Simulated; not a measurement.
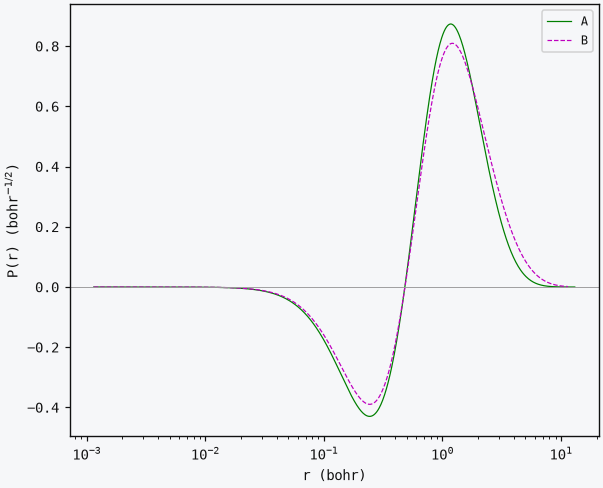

The neutral ruthenium atom was computed in two configurations: [Kr] 4d5 5s1 5p2; [Kr] 4d7 5s1. Method: scalar-relativistic Kohn-Sham, PBE, spin-unpolarised, spherical densities, finite nucleus; computed with the in-house radial solver.

The plot shows P(r) = r R(r) of the 4d orbital in both runs (large components where relativistic).

**Which curve belongs to which run?**

A is [Kr] 4d5 5s1 5p2 (⟨r⟩ = 1.50 bohr, eigenvalue −13.1 eV); B is [Kr] 4d7 5s1 (⟨r⟩ = 1.70 bohr, eigenvalue −5.20 eV). The orbital is smaller where the other electrons screen the nucleus less.

Time and hardware: two timed runs behind this took 0.11 s of wall time each, on one thread (processor not recorded).
